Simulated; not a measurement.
AlN$_{2}$H$_{6}$F$_{3}$: molecular dynamics (part 1 of 4)

The run: molecular dynamics of AlN$_{2}$H$_{6}$F$_{3}$. Method and program: RKS revPBE-D4/def2-SVP.

It belongs to a series of runs on one base structure; here: dynamics from the highest image of the converged band. Figures and captions count atoms from 1; the log counts them from 0 in places.

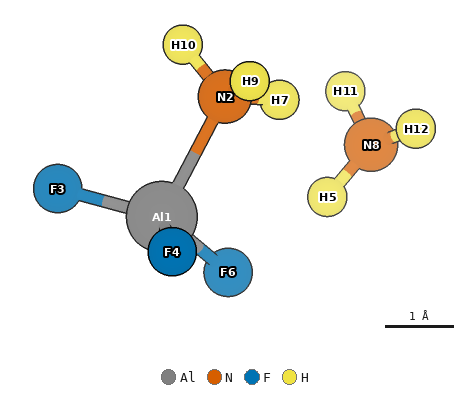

*The input geometry (ball-and-stick view, seen at a tilt; atoms are numbered from 1 in the order of the input). Sticks mark near contacts.*

Input
```yaml
crystal:
  periodic: [false, false, false]
  atoms:
    - { symbol: Al, position_ang: [-0.122375, -1.693157, 0.471464] }
    - { symbol: "N", position_ang: [-1.052327, -0.122715, -0.363818] }
    - { symbol: F, position_ang: [-0.091155, -2.803648, -0.799302] }
    - { symbol: F, position_ang: [-1.111251, -2.03191, 1.796539] }
    - { symbol: H, position_ang: [1.488144, 0.915346, 0.299831] }
    - { symbol: F, position_ang: [1.378464, -0.976737, 0.847238] }
    - { symbol: H, position_ang: [-0.380539, 0.688352, -0.358495] }
    - { symbol: "N", position_ang: [1.283882, 1.847733, -0.076311] }
    - { symbol: H, position_ang: [-1.8993, 0.148241, 0.155019] }
    - { symbol: H, position_ang: [-1.329396, -0.31212, -1.337147] }
    - { symbol: H, position_ang: [1.207957, 1.922993, -1.088681] }
    - { symbol: H, position_ang: [0.627695, 2.417626, 0.453763] }
basis:
  gaussian: { orbitals: def2-SVP }
hamiltonian:
  xc: revpbe
  dispersion: d4
md:
  timestep: 0.5
  n_steps: 200
  ensemble: nve
  temperature: 100.0
  initial_velocities: maxwell_boltzmann
  seed: 8841
```

Hardware: 2 threads of Arm Neoverse V2, 24 GiB of memory available, shared host.

Command:
```bash
dft run input.yaml --threads 2 --pin off --max-ram 3072MiB --backend cpu --events-out ev --progress --plain --runs-dir out
```

Output
```
Engine: dft, aarch64-unknown-linux-gnu
Functional definition: revPBE
  parameter kappa = 1.245
  parameter beta = 0.06672455060314922
  exchange = pbe_x(kappa = kappa, mu = beta*pi^2/3)
  correlation = pbe_c(beta = beta)
1329 factors; their error is unknown
mean field evaluation 1: about -17801.4126 eV, gradient 9.3e1 eV
mean field evaluation 2: about -17761.5222 eV, gradient 1.6e2 eV
mean field evaluation 4: about -17816.5240 eV, gradient 1.2e1 eV
mean field evaluation 8: about -17816.8165 eV, gradient 2.2e-1 eV
mean field evaluation 16: about -17816.7427 eV, gradient 1.5e-4 eV
mean field -17816.74269729 eV, -654.7532175035 hartree, gradient 6.3e-5 eV, S^2 0.000000; 0 other end points of the search recorded, 0 dependent functions left out
the calculation of the forces begins
reference -17816.74275453 eV, -654.7532196071 hartree; 30, 30 occupied and 88, 88 virtual orbitals, 1329 factors
md step     0: t =     0.00 fs  T =   100.0 K  F+E_penalty+E_count = -17817.30912408 eV  E_kin = 0.129260 eV  conserved = -17817.17986408 eV  (27 SCF iters)
these checks for a lower state are left out or cut short: starts, cluster_reference, orbital_swaps, neighbouring_geometries, increment
1329 factors; their error is unknown
mean field -17816.74031554 eV, -654.7531299757 hartree, gradient 2.3e-5 eV, S^2 0.000000; 0 other end points of the search recorded, 0 dependent functions left out
the calculation of the forces begins
reference -17816.74037278 eV, -654.7531320795 hartree; 30, 30 occupied and 88, 88 virtual orbitals, 1329 factors
md step     1: t =     0.50 fs  T =    97.7 K  F+E_penalty+E_count = -17817.30604022 eV  E_kin = 0.126256 eV  conserved = -17817.17978402 eV  (29 SCF iters)
[... from here on the SCF iterations and repeated set-up lines of each step are left out, up to the last step ...]
md step     2: t =     1.00 fs  T =    91.5 K  F+E_penalty+E_count = -17817.29781647 eV  E_kin = 0.118221 eV  conserved = -17817.17959592 eV  (29 SCF iters)
md step     3: t =     1.50 fs  T =    83.5 K  F+E_penalty+E_count = -17817.28735688 eV  E_kin = 0.107980 eV  conserved = -17817.17937713 eV  (29 SCF iters)
md step     4: t =     2.00 fs  T =    76.5 K  F+E_penalty+E_count = -17817.27805776 eV  E_kin = 0.098844 eV  conserved = -17817.17921391 eV  (29 SCF iters)
md step     5: t =     2.50 fs  T =    72.2 K  F+E_penalty+E_count = -17817.27246391 eV  E_kin = 0.093298 eV  conserved = -17817.17916608 eV  (29 SCF iters)
md step     6: t =     3.00 fs  T =    71.2 K  F+E_penalty+E_count = -17817.27133046 eV  E_kin = 0.092086 eV  conserved = -17817.17924421 eV  (29 SCF iters)
md step     7: t =     3.50 fs  T =    72.8 K  F+E_penalty+E_count = -17817.27345103 eV  E_kin = 0.094043 eV  conserved = -17817.17940818 eV  (29 SCF iters)
md step     8: t =     4.00 fs  T =    74.8 K  F+E_penalty+E_count = -17817.27627796 eV  E_kin = 0.096692 eV  conserved = -17817.17958645 eV  (29 SCF iters)
md step     9: t =     4.50 fs  T =    75.3 K  F+E_penalty+E_count = -17817.27703802 eV  E_kin = 0.097333 eV  conserved = -17817.17970492 eV  (29 SCF iters)
md step    10: t =     5.00 fs  T =    72.9 K  F+E_penalty+E_count = -17817.27389110 eV  E_kin = 0.094176 eV  conserved = -17817.17971518 eV  (29 SCF iters)
md step    11: t =     5.50 fs  T =    67.4 K  F+E_penalty+E_count = -17817.26670047 eV  E_kin = 0.087091 eV  conserved = -17817.17960952 eV  (29 SCF iters)
md step    12: t =     6.00 fs  T =    60.1 K  F+E_penalty+E_count = -17817.25714128 eV  E_kin = 0.077714 eV  conserved = -17817.17942735 eV  (29 SCF iters)
md step    13: t =     6.50 fs  T =    53.2 K  F+E_penalty+E_count = -17817.24806979 eV  E_kin = 0.068826 eV  conserved = -17817.17924367 eV  (29 SCF iters)
md step    14: t =     7.00 fs  T =    48.9 K  F+E_penalty+E_count = -17817.24234879 eV  E_kin = 0.063210 eV  conserved = -17817.17913896 eV  (29 SCF iters)
md step    15: t =     7.50 fs  T =    48.3 K  F+E_penalty+E_count = -17817.24159743 eV  E_kin = 0.062434 eV  conserved = -17817.17916297 eV  (29 SCF iters)
md step    16: t =     8.00 fs  T =    51.2 K  F+E_penalty+E_count = -17817.24544020 eV  E_kin = 0.066134 eV  conserved = -17817.17930601 eV  (29 SCF iters)
md step    17: t =     8.50 fs  T =    55.8 K  F+E_penalty+E_count = -17817.25165569 eV  E_kin = 0.072152 eV  conserved = -17817.17950383 eV  (29 SCF iters)
md step    18: t =     9.00 fs  T =    60.0 K  F+E_penalty+E_count = -17817.25716574 eV  E_kin = 0.077496 eV  conserved = -17817.17966987 eV  (29 SCF iters)
md step    19: t =     9.50 fs  T =    61.6 K  F+E_penalty+E_count = -17817.25938006 eV  E_kin = 0.079645 eV  conserved = -17817.17973517 eV  (29 SCF iters)
md step    20: t =    10.00 fs  T =    60.0 K  F+E_penalty+E_count = -17817.25726618 eV  E_kin = 0.077588 eV  conserved = -17817.17967832 eV  (29 SCF iters)
md step    21: t =    10.50 fs  T =    55.8 K  F+E_penalty+E_count = -17817.25168679 eV  E_kin = 0.072155 eV  conserved = -17817.17953150 eV  (28 SCF iters)
md step    22: t =    11.00 fs  T =    50.7 K  F+E_penalty+E_count = -17817.24490930 eV  E_kin = 0.065547 eV  conserved = -17817.17936256 eV  (29 SCF iters)
md step    23: t =    11.50 fs  T =    46.7 K  F+E_penalty+E_count = -17817.23955350 eV  E_kin = 0.060309 eV  conserved = -17817.17924424 eV  (28 SCF iters)
md step    24: t =    12.00 fs  T =    45.1 K  F+E_penalty+E_count = -17817.23746172 eV  E_kin = 0.058240 eV  conserved = -17817.17922217 eV  (29 SCF iters)
md step    25: t =    12.50 fs  T =    46.2 K  F+E_penalty+E_count = -17817.23898452 eV  E_kin = 0.059687 eV  conserved = -17817.17929738 eV  (28 SCF iters)
md step    26: t =    13.00 fs  T =    49.1 K  F+E_penalty+E_count = -17817.24295621 eV  E_kin = 0.063526 eV  conserved = -17817.17943055 eV  (28 SCF iters)
md step    27: t =    13.50 fs  T =    52.4 K  F+E_penalty+E_count = -17817.24730362 eV  E_kin = 0.067742 eV  conserved = -17817.17956175 eV  (29 SCF iters)
md step    28: t =    14.00 fs  T =    54.4 K  F+E_penalty+E_count = -17817.24997540 eV  E_kin = 0.070338 eV  conserved = -17817.17963718 eV  (29 SCF iters)
md step    29: t =    14.50 fs  T =    54.3 K  F+E_penalty+E_count = -17817.24979402 eV  E_kin = 0.070167 eV  conserved = -17817.17962682 eV  (28 SCF iters)
md step    30: t =    15.00 fs  T =    52.1 K  F+E_penalty+E_count = -17817.24692892 eV  E_kin = 0.067394 eV  conserved = -17817.17953456 eV  (29 SCF iters)
md step    31: t =    15.50 fs  T =    49.1 K  F+E_penalty+E_count = -17817.24283301 eV  E_kin = 0.063436 eV  conserved = -17817.17939731 eV  (29 SCF iters)
md step    32: t =    16.00 fs  T =    46.7 K  F+E_penalty+E_count = -17817.23965394 eV  E_kin = 0.060380 eV  conserved = -17817.17927441 eV  (29 SCF iters)
md step    33: t =    16.50 fs  T =    46.5 K  F+E_penalty+E_count = -17817.23930847 eV  E_kin = 0.060085 eV  conserved = -17817.17922329 eV  (29 SCF iters)
md step    34: t =    17.00 fs  T =    49.0 K  F+E_penalty+E_count = -17817.24259288 eV  E_kin = 0.063320 eV  conserved = -17817.17927240 eV  (29 SCF iters)
md step    35: t =    17.50 fs  T =    53.7 K  F+E_penalty+E_count = -17817.24875439 eV  E_kin = 0.069352 eV  conserved = -17817.17940244 eV  (29 SCF iters)
md step    36: t =    18.00 fs  T =    59.0 K  F+E_penalty+E_count = -17817.25578447 eV  E_kin = 0.076229 eV  conserved = -17817.17955562 eV  (29 SCF iters)
md step    37: t =    18.50 fs  T =    63.2 K  F+E_penalty+E_count = -17817.26131336 eV  E_kin = 0.081650 eV  conserved = -17817.17966341 eV  (29 SCF iters)
md step    38: t =    19.00 fs  T =    65.0 K  F+E_penalty+E_count = -17817.26366710 eV  E_kin = 0.083986 eV  conserved = -17817.17968134 eV  (29 SCF iters)
md step    39: t =    19.50 fs  T =    64.2 K  F+E_penalty+E_count = -17817.26256472 eV  E_kin = 0.082958 eV  conserved = -17817.17960666 eV  (29 SCF iters)
md step    40: t =    20.00 fs  T =    61.6 K  F+E_penalty+E_count = -17817.25915701 eV  E_kin = 0.079678 eV  conserved = -17817.17947877 eV  (29 SCF iters)
md step    41: t =    20.50 fs  T =    58.8 K  F+E_penalty+E_count = -17817.25542402 eV  E_kin = 0.076066 eV  conserved = -17817.17935807 eV  (28 SCF iters)
md step    42: t =    21.00 fs  T =    57.2 K  F+E_penalty+E_count = -17817.25323831 eV  E_kin = 0.073939 eV  conserved = -17817.17929909 eV  (29 SCF iters)
md step    43: t =    21.50 fs  T =    57.4 K  F+E_penalty+E_count = -17817.25351657 eV  E_kin = 0.074190 eV  conserved = -17817.17932665 eV  (28 SCF iters)
md step    44: t =    22.00 fs  T =    59.1 K  F+E_penalty+E_count = -17817.25583149 eV  E_kin = 0.076406 eV  conserved = -17817.17942570 eV  (29 SCF iters)
md step    45: t =    22.50 fs  T =    61.2 K  F+E_penalty+E_count = -17817.25864006 eV  E_kin = 0.079090 eV  conserved = -17817.17955022 eV  (30 SCF iters)
md step    46: t =    23.00 fs  T =    62.2 K  F+E_penalty+E_count = -17817.25999761 eV  E_kin = 0.080353 eV  conserved = -17817.17964486 eV  (29 SCF iters)
md step    47: t =    23.50 fs  T =    60.9 K  F+E_penalty+E_count = -17817.25842282 eV  E_kin = 0.078755 eV  conserved = -17817.17966797 eV  (29 SCF iters)
md step    48: t =    24.00 fs  T =    57.2 K  F+E_penalty+E_count = -17817.25355406 eV  E_kin = 0.073948 eV  conserved = -17817.17960644 eV  (29 SCF iters)
md step    49: t =    24.50 fs  T =    51.7 K  F+E_penalty+E_count = -17817.24636009 eV  E_kin = 0.066881 eV  conserved = -17817.17947924 eV  (29 SCF iters)
md step    50: t =    25.00 fs  T =    46.0 K  F+E_penalty+E_count = -17817.23883833 eV  E_kin = 0.059506 eV  conserved = -17817.17933229 eV  (29 SCF iters)
md step    51: t =    25.50 fs  T =    41.8 K  F+E_penalty+E_count = -17817.23328731 eV  E_kin = 0.054063 eV  conserved = -17817.17922436 eV  (29 SCF iters)
md step    52: t =    26.00 fs  T =    40.4 K  F+E_penalty+E_count = -17817.23138830 eV  E_kin = 0.052185 eV  conserved = -17817.17920368 eV  (29 SCF iters)
md step    53: t =    26.50 fs  T =    41.9 K  F+E_penalty+E_count = -17817.23346015 eV  E_kin = 0.054176 eV  conserved = -17817.17928422 eV  (29 SCF iters)
md step    54: t =    27.00 fs  T =    45.5 K  F+E_penalty+E_count = -17817.23825421 eV  E_kin = 0.058820 eV  conserved = -17817.17943397 eV  (29 SCF iters)
md step    55: t =    27.50 fs  T =    49.4 K  F+E_penalty+E_count = -17817.24345637 eV  E_kin = 0.063870 eV  conserved = -17817.17958682 eV  (29 SCF iters)
md step    56: t =    28.00 fs  T =    51.9 K  F+E_penalty+E_count = -17817.24670717 eV  E_kin = 0.067033 eV  conserved = -17817.17967395 eV  (29 SCF iters)
md step    57: t =    28.50 fs  T =    51.8 K  F+E_penalty+E_count = -17817.24666081 eV  E_kin = 0.067003 eV  conserved = -17817.17965739 eV  (29 SCF iters)
md step    58: t =    29.00 fs  T =    49.5 K  F+E_penalty+E_count = -17817.24357204 eV  E_kin = 0.064025 eV  conserved = -17817.17954728 eV  (29 SCF iters)
md step    59: t =    29.50 fs  T =    46.2 K  F+E_penalty+E_count = -17817.23914288 eV  E_kin = 0.059747 eV  conserved = -17817.17939561 eV  (29 SCF iters)
md step    60: t =    30.00 fs  T =    43.7 K  F+E_penalty+E_count = -17817.23571902 eV  E_kin = 0.056447 eV  conserved = -17817.17927188 eV  (28 SCF iters)
md step    61: t =    30.50 fs  T =    43.3 K  F+E_penalty+E_count = -17817.23521442 eV  E_kin = 0.055983 eV  conserved = -17817.17923160 eV  (29 SCF iters)
md step    62: t =    31.00 fs  T =    45.6 K  F+E_penalty+E_count = -17817.23825069 eV  E_kin = 0.058959 eV  conserved = -17817.17929177 eV  (29 SCF iters)
md step    63: t =    31.50 fs  T =    49.9 K  F+E_penalty+E_count = -17817.24388924 eV  E_kin = 0.064464 eV  conserved = -17817.17942478 eV  (29 SCF iters)
md step    64: t =    32.00 fs  T =    54.5 K  F+E_penalty+E_count = -17817.25005229 eV  E_kin = 0.070479 eV  conserved = -17817.17957325 eV  (29 SCF iters)
md step    65: t =    32.50 fs  T =    57.8 K  F+E_penalty+E_count = -17817.25440960 eV  E_kin = 0.074733 eV  conserved = -17817.17967690 eV  (29 SCF iters)
md step    66: t =    33.00 fs  T =    58.5 K  F+E_penalty+E_count = -17817.25532127 eV  E_kin = 0.075625 eV  conserved = -17817.17969658 eV  (29 SCF iters)
md step    67: t =    33.50 fs  T =    56.3 K  F+E_penalty+E_count = -17817.25245930 eV  E_kin = 0.072833 eV  conserved = -17817.17962620 eV  (29 SCF iters)
md step    68: t =    34.00 fs  T =    52.2 K  F+E_penalty+E_count = -17817.24691229 eV  E_kin = 0.067420 eV  conserved = -17817.17949186 eV  (29 SCF iters)
md step    69: t =    34.50 fs  T =    47.5 K  F+E_penalty+E_count = -17817.24077750 eV  E_kin = 0.061435 eV  conserved = -17817.17934252 eV  (29 SCF iters)
md step    70: t =    35.00 fs  T =    44.2 K  F+E_penalty+E_count = -17817.23639051 eV  E_kin = 0.057157 eV  conserved = -17817.17923387 eV  (29 SCF iters)
md step    71: t =    35.50 fs  T =    43.5 K  F+E_penalty+E_count = -17817.23544811 eV  E_kin = 0.056239 eV  conserved = -17817.17920906 eV  (29 SCF iters)
md step    72: t =    36.00 fs  T =    45.7 K  F+E_penalty+E_count = -17817.23833838 eV  E_kin = 0.059059 eV  conserved = -17817.17927976 eV  (29 SCF iters)
md step    73: t =    36.50 fs  T =    49.9 K  F+E_penalty+E_count = -17817.24396423 eV  E_kin = 0.064545 eV  conserved = -17817.17941901 eV  (29 SCF iters)
md step    74: t =    37.00 fs  T =    54.6 K  F+E_penalty+E_count = -17817.25016783 eV  E_kin = 0.070597 eV  conserved = -17817.17957098 eV  (29 SCF iters)
md step    75: t =    37.50 fs  T =    58.0 K  F+E_penalty+E_count = -17817.25459894 eV  E_kin = 0.074924 eV  conserved = -17817.17967487 eV  (29 SCF iters)
md step    76: t =    38.00 fs  T =    58.8 K  F+E_penalty+E_count = -17817.25566078 eV  E_kin = 0.075971 eV  conserved = -17817.17969017 eV  (29 SCF iters)
md step    77: t =    38.50 fs  T =    56.9 K  F+E_penalty+E_count = -17817.25314009 eV  E_kin = 0.073528 eV  conserved = -17817.17961225 eV  (29 SCF iters)
md step    78: t =    39.00 fs  T =    53.2 K  F+E_penalty+E_count = -17817.24827616 eV  E_kin = 0.068803 eV  conserved = -17817.17947363 eV  (29 SCF iters)
md step    79: t =    39.50 fs  T =    49.4 K  F+E_penalty+E_count = -17817.24324738 eV  E_kin = 0.063915 eV  conserved = -17817.17933195 eV  (29 SCF iters)
md step    80: t =    40.00 fs  T =    47.2 K  F+E_penalty+E_count = -17817.24026643 eV  E_kin = 0.061018 eV  conserved = -17817.17924827 eV  (29 SCF iters)
md step    81: t =    40.50 fs  T =    47.5 K  F+E_penalty+E_count = -17817.24063166 eV  E_kin = 0.061371 eV  conserved = -17817.17926074 eV  (29 SCF iters)
md step    82: t =    41.00 fs  T =    50.1 K  F+E_penalty+E_count = -17817.24414066 eV  E_kin = 0.064775 eV  conserved = -17817.17936590 eV  (29 SCF iters)
md step    83: t =    41.50 fs  T =    53.9 K  F+E_penalty+E_count = -17817.24914914 eV  E_kin = 0.069630 eV  conserved = -17817.17951879 eV  (30 SCF iters)
md step    84: t =    42.00 fs  T =    56.9 K  F+E_penalty+E_count = -17817.25326702 eV  E_kin = 0.073613 eV  conserved = -17817.17965415 eV  (29 SCF iters)
md step    85: t =    42.50 fs  T =    57.8 K  F+E_penalty+E_count = -17817.25437143 eV  E_kin = 0.074656 eV  conserved = -17817.17971580 eV  (29 SCF iters)
md step    86: t =    43.00 fs  T =    55.6 K  F+E_penalty+E_count = -17817.25148540 eV  E_kin = 0.071807 eV  conserved = -17817.17967889 eV  (29 SCF iters)
md step    87: t =    43.50 fs  T =    50.8 K  F+E_penalty+E_count = -17817.24517131 eV  E_kin = 0.065614 eV  conserved = -17817.17955765 eV  (29 SCF iters)
md step    88: t =    44.00 fs  T =    44.8 K  F+E_penalty+E_count = -17817.23731305 eV  E_kin = 0.057915 eV  conserved = -17817.17939849 eV  (29 SCF iters)
md step    89: t =    44.50 fs  T =    39.6 K  F+E_penalty+E_count = -17817.23039022 eV  E_kin = 0.051128 eV  conserved = -17817.17926257 eV  (29 SCF iters)
md step    90: t =    45.00 fs  T =    36.6 K  F+E_penalty+E_count = -17817.22652294 eV  E_kin = 0.047321 eV  conserved = -17817.17920193 eV  (29 SCF iters)
md step    91: t =    45.50 fs  T =    36.7 K  F+E_penalty+E_count = -17817.22666323 eV  E_kin = 0.047426 eV  conserved = -17817.17923721 eV  (28 SCF iters)
md step    92: t =    46.00 fs  T =    39.4 K  F+E_penalty+E_count = -17817.23027426 eV  E_kin = 0.050926 eV  conserved = -17817.17934865 eV  (29 SCF iters)
md step    93: t =    46.50 fs  T =    43.4 K  F+E_penalty+E_count = -17817.23563486 eV  E_kin = 0.056149 eV  conserved = -17817.17948602 eV  (29 SCF iters)
md step    94: t =    47.00 fs  T =    47.2 K  F+E_penalty+E_count = -17817.24061680 eV  E_kin = 0.061024 eV  conserved = -17817.17959231 eV  (29 SCF iters)
md step    95: t =    47.50 fs  T =    49.5 K  F+E_penalty+E_count = -17817.24357319 eV  E_kin = 0.063946 eV  conserved = -17817.17962737 eV  (29 SCF iters)
md step    96: t =    48.00 fs  T =    49.8 K  F+E_penalty+E_count = -17817.24396867 eV  E_kin = 0.064387 eV  conserved = -17817.17958154 eV  (29 SCF iters)
md step    97: t =    48.50 fs  T =    48.8 K  F+E_penalty+E_count = -17817.24253526 eV  E_kin = 0.063059 eV  conserved = -17817.17947613 eV  (29 SCF iters)
md step    98: t =    49.00 fs  T =    47.6 K  F+E_penalty+E_count = -17817.24093393 eV  E_kin = 0.061578 eV  conserved = -17817.17935566 eV  (29 SCF iters)
md step    99: t =    49.50 fs  T =    47.8 K  F+E_penalty+E_count = -17817.24105123 eV  E_kin = 0.061779 eV  conserved = -17817.17927230 eV  (29 SCF iters)
md step   100: t =    50.00 fs  T =    50.2 K  F+E_penalty+E_count = -17817.24418228 eV  E_kin = 0.064917 eV  conserved = -17817.17926535 eV  (29 SCF iters)
md step   101: t =    50.50 fs  T =    55.0 K  F+E_penalty+E_count = -17817.25042527 eV  E_kin = 0.071083 eV  conserved = -17817.17934209 eV  (29 SCF iters)
md step   102: t =    51.00 fs  T =    61.2 K  F+E_penalty+E_count = -17817.25857399 eV  E_kin = 0.079101 eV  conserved = -17817.17947263 eV  (29 SCF iters)
md step   103: t =    51.50 fs  T =    67.3 K  F+E_penalty+E_count = -17817.26658335 eV  E_kin = 0.086980 eV  conserved = -17817.17960312 eV  (29 SCF iters)
md step   104: t =    52.00 fs  T =    71.7 K  F+E_penalty+E_count = -17817.27240297 eV  E_kin = 0.092722 eV  conserved = -17817.17968070 eV  (29 SCF iters)
md step   105: t =    52.50 fs  T =    73.6 K  F+E_penalty+E_count = -17817.27479807 eV  E_kin = 0.095122 eV  conserved = -17817.17967649 eV  (29 SCF iters)
md step   106: t =    53.00 fs  T =    72.9 K  F+E_penalty+E_count = -17817.27380131 eV  E_kin = 0.094204 eV  conserved = -17817.17959691 eV  (29 SCF iters)
```

Timing: the revPBE-D4/def2-SVP dynamics run behind this (12 atoms in its input) needed 6.7 min of wall time on 2 threads of Arm Neoverse V2. The machine was shared with other jobs. The program was a development build.
